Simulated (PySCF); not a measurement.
# C₂H₇AsSi: runs on many settings

Which settings matter for C₂H₇AsSi (`C=C[SiH2][AsH2]`)?

The runs use PySCF 2.14.0, with density-fitted response routines of our own; the level of theory stands in each step. All values are computed, except where a source is named. Atoms count from 0, in the outputs and in this text.

### Step 1. The starting structure

11 atoms, charge 0, multiplicity 1; geometry from: GFN2-xTB.

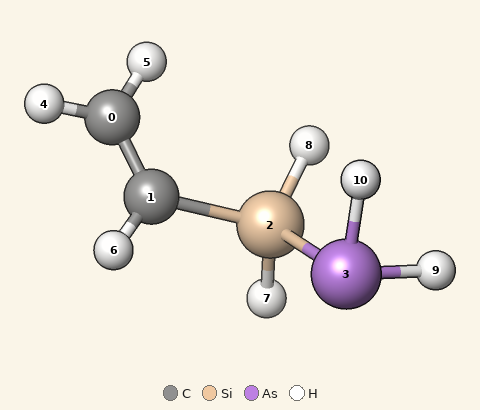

The starting geometry (carbon grey, silicon light orange, arsenic purple, hydrogen white), atoms numbered.

### Step 2. NMR shieldings: PBE0/pcSseg-1

Job settings and geometry (Å):

```
{"job": {"kind": "nmr", "xc": "PBE0", "basis": "pcSseg-1"}, "charge": 0, "multiplicity": 1}
C     -2.019912     0.497841    -0.488817
C     -1.078403     0.223669     0.398559
Si     0.475335    -0.787878     0.057121
As     2.309540     0.562303     0.570457
H     -2.885963     1.100729    -0.258245
H     -1.967465     0.123546    -1.498612
H     -1.183441     0.627404     1.401088
H      0.462550    -1.960210     0.952911
H      0.414003    -1.287381    -1.325499
H      3.266285    -0.402585    -0.065278
H      2.212896     1.305232    -0.729729
```

Method: GIAO PBE0/pcSseg-1 NMR shielding, non-relativistic, gas phase.

On the command line:

```
> OMP_NUM_THREADS=1 python probes_run.py task.json out
```

The driver reads the jobs from task.json and runs them one after another.

What it wrote:

```text
coarse grid: 41408 points
cycle   1  E = -2604.9794333329  dE = -6.929e-01  |g| = 7.139e-01  |ddm| = 2.999e+00
cycle   2  E = -2604.9782270950  dE =  1.206e-03  |g| = 5.356e-01  |ddm| = 5.723e-01
cycle   3  E = -2605.0121804624  dE = -3.395e-02  |g| = 1.041e-01  |ddm| = 4.196e-01
cycle   4  E = -2605.0144148457  dE = -2.234e-03  |g| = 3.298e-02  |ddm| = 1.219e-01
cycle   5  E = -2605.0146760410  dE = -2.612e-04  |g| = 1.009e-02  |ddm| = 3.103e-02
cycle   6  E = -2605.0147040554  dE = -2.801e-05  |g| = 1.281e-03  |ddm| = 1.055e-02
cycle   7  E = -2605.0147045382  dE = -4.828e-07  |g| = 3.117e-04  |ddm| = 2.062e-03
final grid: 85024 points
cycle   8  E = -2605.0146939577  dE = -4.047e-08  |g| = 2.782e-04  |ddm| = 1.338e-03
cycle   9  E = -2605.0146939620  dE = -4.311e-09  |g| = 2.656e-04  |ddm| = 6.999e-04
cycle  10  E = -2605.0146939807  dE = -1.878e-08  |g| = 4.081e-05  |ddm| = 3.146e-04
cycle  11  E = -2605.0146939812  dE = -4.143e-10  |g| = 1.076e-05  |ddm| = 3.863e-05
converged SCF energy = -2605.0146939812

GIAO shielding tensors (ppm)
atom      isotropic    diamagn.    paramagn.     s11        s22        s33       span
  0 C       44.384     253.406    -209.022    -80.407     52.039    161.522    241.929
  1 C       45.210     261.312    -216.102    -72.556     34.736    173.449    246.006
  2 Si     394.117     880.451    -486.334    352.679    398.305    431.368     78.689
  3 As    2004.718    2878.516    -873.798   1851.283   1976.815   2186.058    334.775
  4 H       25.318      29.057      -3.739     21.950     24.652     29.352      7.402
  5 H       25.433      31.482      -6.048     21.583     24.803     29.913      8.330
  6 H       25.237      31.624      -6.387     22.568     24.506     28.636      6.067
  7 H       26.920      28.681      -1.761     23.601     24.928     32.232      8.631
  8 H       26.883      29.816      -2.934     23.198     25.278     32.172      8.975
  9 H       29.912      28.956       0.956     22.760     23.927     43.048     20.288
 10 H       30.012      29.881       0.131     22.614     24.704     42.719     20.105
```

It took 12 s on 1 thread of Arm Neoverse V1, shared host; peak memory 0.64 GiB.

Shifts follow as δ = σ(reference) − σ, with reference shieldings (ppm) from runs at the same level and on the same kind of geometry: 1H TMS 31.72, 13C TMS 186.9, 29Si TMS 349.2, 75As AsH3 1989. The references are single molecules in the gas phase. Shifts against hydride references such as AlH4− lie on their own scale. Atoms listed in one row are averaged.

| atoms | environment | σ (ppm) | δ (ppm) |
| --- | --- | --- | --- |
| C0 | terminal =CH2 carbon | 44.4 | 142.5 |
| C1 | alkene CH | 45.2 | 141.7 |
| H6 | hydrogen on an alkene CH | 25.24 | 6.48 |
| H4 | hydrogen on a terminal =CH2 carbon | 25.32 | 6.40 |
| H5 | hydrogen on a terminal =CH2 carbon | 25.43 | 6.28 |
| H7, H8 | hydrogen on a silicon bonded to C, As | 26.90 | 4.82 |
| H9, H10 | hydrogen on an arsenic bonded to Si | 29.96 | 1.76 |
| Si2 | silicon bonded to C, As, 2 H | 394.1 | -45.0 |
| As3 | arsenic bonded to Si, 2 H | 2005 | -16 |

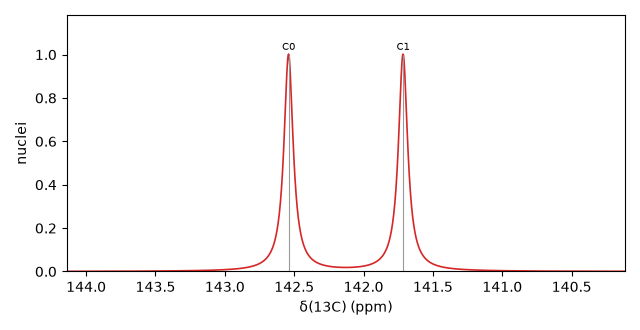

13C lines at the computed shifts, without couplings. Lines are broadened to a width of 0.08 ppm (Lorentzian).

The run also stored atomic charges by several schemes (e):

| atoms | Mulliken | IAO | Hirshfeld | ESP fit |
| --- | --- | --- | --- | --- |
| C0 | -0.15 | -0.28 | -0.08 | -0.36 |
| C1 | -0.49 | -0.41 | -0.14 | -0.22 |
| Si2 | 0.62 | 0.55 | 0.26 | 0.40 |
| As3 | -0.35 | -0.05 | 0.04 | -0.21 |

ESP fit charges:

| atom | value (e) |
| --- | --- |
| C0 | -0.36 |
| C1 | -0.22 |
| Si2 | 0.40 |
| As3 | -0.21 |
| H4 | 0.17 |
| H5 | 0.17 |
| H6 | 0.14 |
| H7 | -0.09 |
| H8 | -0.11 |
| H9 | 0.06 |
| H10 | 0.06 |

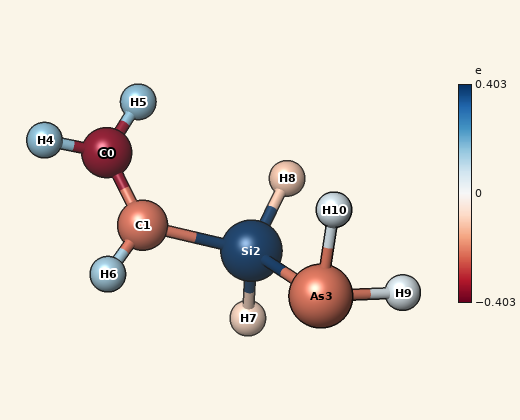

ESP fit charges, as colours on the atoms.

Mayer bond orders: C0–C1 2.00, C1–Si2 0.89, Si2–As3 0.94.

### Step 3. TDDFT and polarisability: PBE0/def2-SVPD

Settings changed since step 2:

```diff
@@ -1,2 +1,2 @@
-{"job": {"kind": "nmr", "xc": "PBE0", "basis": "pcSseg-1"}, "charge": 0, "multiplicity": 1}
+{"job": {"kind": "uv", "xc": "PBE0", "basis": "def2-SVPD", "nstates": 6, "ntriplets": 2}, "charge": 0, "multiplicity": 1}
 C     -2.019912     0.497841    -0.488817
```

With the program's defaults for keys left out, this is: TDDFT PBE0/def2-SVPD, vertical, gas phase, core orbitals frozen in the response.

What it wrote:

```text
coarse grid: 41408 points
cycle   1  E = -2604.8295166552  dE = -6.166e-01  |g| = 3.116e-01  |ddm| = 4.184e+00
cycle   2  E = -2604.8269569950  dE =  2.560e-03  |g| = 3.111e-01  |ddm| = 7.791e-01
cycle   3  E = -2604.8522295384  dE = -2.527e-02  |g| = 4.391e-02  |ddm| = 4.134e-01
cycle   4  E = -2604.8526685404  dE = -4.390e-04  |g| = 2.036e-02  |ddm| = 7.706e-02
cycle   5  E = -2604.8527662530  dE = -9.771e-05  |g| = 7.374e-03  |ddm| = 3.151e-02
cycle   6  E = -2604.8527811723  dE = -1.492e-05  |g| = 7.143e-04  |ddm| = 1.034e-02
cycle   7  E = -2604.8527813732  dE = -2.009e-07  |g| = 1.916e-04  |ddm| = 1.971e-03
final grid: 85024 points
cycle   8  E = -2604.8527530803  dE = -5.508e-08  |g| = 2.044e-04  |ddm| = 6.456e-03
cycle   9  E = -2604.8527530796  dE =  6.485e-10  |g| = 2.189e-04  |ddm| = 9.647e-04
cycle  10  E = -2604.8527530940  dE = -1.434e-08  |g| = 3.168e-05  |ddm| = 4.385e-04
cycle  11  E = -2604.8527530942  dE = -2.456e-10  |g| = 7.973e-06  |ddm| = 4.574e-05
converged SCF energy = -2604.8527530942

Static polarisability (au): isotropic 86.841, principal 72.443 77.458 110.621

Singlet excitations
state   eV       nm        f      main configurations
  1   5.8767    211.0   0.07060   H->L 0.88
  2   6.4279    192.9   0.06906   H->L+2 0.73, H-2->L 0.11, H->L+1 0.08
  3   6.5891    188.2   0.01489   H->L+1 0.39, H-2->L 0.30, H->L+2 0.23
  4   6.6529    186.4   0.10174   H-2->L 0.46, H->L+1 0.40
  5   6.9191    179.2   0.23535   H-1->L 0.67, H->L+3 0.15
  6   7.0950    174.7   0.08905   H->L+3 0.69, H-1->L 0.08

Triplet excitations (Tamm-Dancoff, eV): 4.2589 5.4580
```

It took 16 s on 1 thread of Arm Neoverse V1, shared host; peak memory 0.68 GiB.

The orbitals next to the gap, with their largest atomic shares:

| orbital | eV | atoms |
| --- | --- | --- |
| HOMO−3 | -9.41 | Si2 23 %, As3 23 %, H7 15 % |
| HOMO−2 | -8.76 | C1 30 %, Si2 20 %, C0 14 % |
| HOMO−1 | -8.09 | C1 27 %, C0 26 %, As3 18 % |
| HOMO | -7.42 | As3 54 %, Si2 15 %, C0 7 % |
| LUMO | -0.56 | C0 33 %, C1 28 %, As3 11 % |
| LUMO+1 | 0.16 | As3 33 %, Si2 27 %, H9 9 % |
| LUMO+2 | 0.31 | As3 45 %, H10 22 %, Si2 19 % |

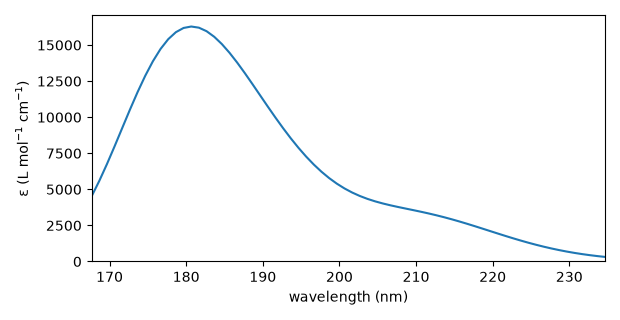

Absorption spectrum: each of the 6 states is a Gaussian band of 0.4 eV half-width at 1/e. Beyond the last state computed it falls off for lack of states.

Ground-state properties from the same run:

| property | computed |
| --- | --- |
| dipole moment (D) | 0.64 |
| polarisability (Å³) | 12.87 |
| HOMO–LUMO gap (eV) | 6.85 |
| −ε(HOMO) (eV) | 7.42 |

### Step 4. Spin-spin couplings: PBE0/aug-cc-pVDZ in methanol

Settings changed since step 3:

```diff
@@ -1,2 +1,2 @@
-{"job": {"kind": "uv", "xc": "PBE0", "basis": "def2-SVPD", "nstates": 6, "ntriplets": 2}, "charge": 0, "multiplicity": 1}
+{"job": {"kind": "j", "xc": "PBE0", "basis": "aug-cc-pVDZ", "solvent": "methanol", "scf": {"level_shift": 0.1}}, "charge": 0, "multiplicity": 1}
 C     -2.019912     0.497841    -0.488817
```

Level: PBE0/aug-cc-pVDZ indirect spin-spin coupling, non-relativistic, IEF-PCM methanol.

What it wrote:

```text
final grid: 85024 points
cycle   1  E = -2605.2316421323  dE = -5.443e-01  |g| = 2.373e-01  |ddm| = 7.677e+00
cycle   2  E = -2605.2413569914  dE = -9.715e-03  |g| = 1.772e-01  |ddm| = 1.241e+00
cycle   3  E = -2605.2501504588  dE = -8.793e-03  |g| = 1.625e-02  |ddm| = 4.299e-01
cycle   4  E = -2605.2502408465  dE = -9.039e-05  |g| = 1.096e-02  |ddm| = 8.375e-02
cycle   5  E = -2605.2502743908  dE = -3.354e-05  |g| = 2.747e-03  |ddm| = 3.020e-02
cycle   6  E = -2605.2502769987  dE = -2.608e-06  |g| = 6.802e-04  |ddm| = 1.075e-02
cycle   7  E = -2605.2502771964  dE = -1.977e-07  |g| = 1.888e-04  |ddm| = 3.299e-03
cycle   8  E = -2605.2502772197  dE = -2.330e-08  |g| = 4.023e-05  |ddm| = 1.063e-03
cycle   9  E = -2605.2502772218  dE = -2.098e-09  |g| = 1.255e-05  |ddm| = 3.438e-04
cycle  10  E = -2605.2502772220  dE = -2.083e-10  |g| = 3.784e-06  |ddm| = 1.010e-04
level shift removed, Fock matrix diagonalised once more
converged SCF energy = -2605.2502772220

Indirect spin-spin couplings (Hz)
  i      j    bonds     total        FC       PSO       DSO        SD
  0 C    1 C    1    135.853   144.684    -8.979     0.148         -
  0 C    2 Si   2      2.538     2.629    -0.060     0.014    -0.046
  0 C    4 H    1    162.210   161.684    -0.064     0.590         -
  0 C    5 H    1    162.666   162.053    -0.022     0.635         -
  0 C    6 H    2     -7.671    -5.761    -1.435    -0.475         -
  0 C    7 H    3      4.625     4.822     0.096    -0.293         -
  0 C    8 H    3      2.018     2.107    -0.122     0.033         -
  0 C    9 H    4      0.437     0.687     0.110    -0.359         -
  0 C   10 H    4     -0.227    -0.287     0.027     0.033         -
  1 C    2 Si   1    -65.546   -66.144     1.776    -0.119    -1.059
  1 C    4 H    2     -6.128    -4.326    -1.264    -0.537         -
  1 C    5 H    2     -4.751    -2.967    -1.315    -0.469         -
  1 C    6 H    1    158.991   158.118    -0.020     0.893         -
  1 C    7 H    2     -2.976    -2.836    -0.064    -0.077         -
  1 C    8 H    2      1.756     2.028    -0.151    -0.121         -
  1 C    9 H    3      6.169     6.643     0.041    -0.514         -
  1 C   10 H    3      0.056     0.021    -0.005     0.040         -
  2 Si   4 H    3    -17.638   -17.695    -0.194     0.259    -0.007
  2 Si   5 H    3     -9.723    -9.712     0.033    -0.057     0.013
  2 Si   6 H    2     -6.328    -6.540     0.198     0.070    -0.056
  2 Si   7 H    1   -169.464  -169.723     0.644    -0.381    -0.005
  2 Si   8 H    1   -171.123  -171.281     0.597    -0.380    -0.059
  2 Si   9 H    2      9.030     8.948     0.116     0.037    -0.071
  2 Si  10 H    2      9.284     9.163     0.139     0.044    -0.062
  4 H    5 H    2     -1.462    -0.782     2.723    -3.402         -
  4 H    6 H    3     10.291    10.486     0.344    -0.539         -
  4 H    7 H    4     -1.387    -0.917     0.750    -1.220         -
  4 H    8 H    4     -0.648    -0.320     0.831    -1.159         -
  4 H    9 H    5     -0.699     0.177     0.520    -1.395         -
  5 H    6 H    3     14.996    16.313     1.845    -3.163         -
  5 H    7 H    4     -1.874    -1.347     0.428    -0.955         -
  5 H    8 H    4      0.777    -0.043    -0.637     1.457         -
  5 H    9 H    5     -0.801    -0.170     0.257    -0.888         -
  5 H   10 H    5      0.493     0.099    -0.006     0.400         -
  6 H    7 H    3      0.717     0.699     0.315    -0.297         -
  6 H    8 H    3      5.179     6.364     0.999    -2.185         -
  6 H    9 H    4     -2.023    -0.241     0.475    -2.257         -
  6 H   10 H    4     -0.401     0.028     0.296    -0.726         -
  7 H    8 H    2      1.285     2.287     0.475    -1.476         -
  7 H    9 H    3      0.503     0.515     0.126    -0.138         -
  7 H   10 H    3      7.098     9.306     0.546    -2.753         -
  8 H    9 H    3      2.927     2.443    -0.011     0.494         -
  8 H   10 H    3      4.481     3.901    -0.047     0.627         -
  9 H   10 H    2    -15.473   -15.495     0.664    -0.643         -
```

Run time: 27 s. Hardware: 1 thread of Arm Neoverse V1, shared host; peak memory 0.9 GiB.

This basis has no tight s functions, so the Fermi-contact terms are rough.

Couplings of 1 Hz or more over one to four bonds, nine at most for each number, with means over like pairs (isotopes 13C, 1H, 29Si):

| pair | bonds | J (Hz) | Fermi contact (Hz) | dihedral (°) |
| --- | --- | --- | --- | --- |
| Si2–H7 | 1 | -170.3 | -170.5 | – |
| C0–H5 | 1 | 162.7 | 162.1 | – |
| C0–H4 | 1 | 162.2 | 161.7 | – |
| C1–H6 | 1 | 159.0 | 158.1 | – |
| C0–C1 | 1 | 135.9 | 144.7 | – |
| C1–Si2 | 1 | -65.5 | -66.1 | – |
| H9–H10 | 2 | -15.5 | -15.5 | – |
| Si2–H9 | 2 | 9.2 | 9.1 | – |
| C0–H6 | 2 | -7.7 | -5.8 | – |
| Si2–H6 | 2 | -6.3 | -6.5 | – |
| C1–H4 | 2 | -6.1 | -4.3 | – |
| C1–H5 | 2 | -4.8 | -3.0 | – |
| C0–Si2 | 2 | 2.5 | 2.6 | – |
| H4–H5 | 2 | -1.5 | -0.8 | – |
| H7–H8 | 2 | 1.3 | 2.3 | – |
| Si2–H4 | 3 | -17.6 | -17.7 | -179 |
| H5–H6 | 3 | 15.0 | 16.3 | -180 |
| H4–H6 | 3 | 10.3 | 10.5 | 0 |
| Si2–H5 | 3 | -9.7 | -9.7 | 2 |
| H7–H9 | 3 | 3.8 | 4.0 | – |
| C0–H7 | 3 | 3.3 | 3.5 | – |
| C1–H9 | 3 | 3.1 | 3.3 | – |
| H6–H7 | 3 | 2.9 | 3.5 | – |
| H6–H9 | 4 | -1.2 | -0.1 | – |
| H4–H7 | 4 | -1.0 | -0.6 | – |

Means hide unlike values in this fixed geometry: H7–H9 from 0.5 to 7.1 Hz; C1–H9 from 0.1 to 6.2 Hz; H6–H7 from 0.7 to 5.2 Hz. They hold only if the pairs exchange fast.

The spin-dipole term was solved for some atoms only; pairs without it lack that part.

The response was solved for the nuclei of C, H, Si alone, so couplings that need other nuclei can be missing.

Quadrupole couplings from the field gradients of the same density:

| atom | isotope | eQq/h (MHz) | η |
| --- | --- | --- | --- |
| As3 | 75As | -118.6 | 0.38 |

Joined with the shifts from before (PBE0/pcSseg-1, unscaled), the couplings predict the line list below for 500 MHz. Couplings to quadrupolar nuclei are left out.

1H NMR δ 6.48 (m, 1H), 6.40 (m, 1H), 6.28 (m, 1H), 4.82 (tdd, J = 3.8, 2.9, 1.0 Hz, 2H), 1.76 (td, J = 3.8, 1.2 Hz, 2H). The letters are first-order; like nuclei with unlike couplings give more lines.

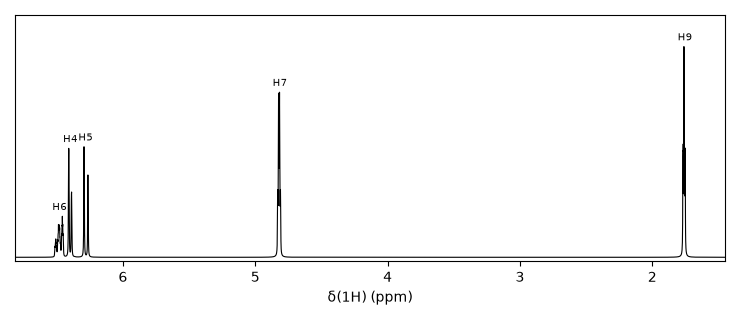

Simulated proton spectrum at 500 MHz, by exact diagonalisation of each spin system; lines 1.2 Hz wide, exchangeable protons uncoupled.

(Continued in part 2 of 2.)
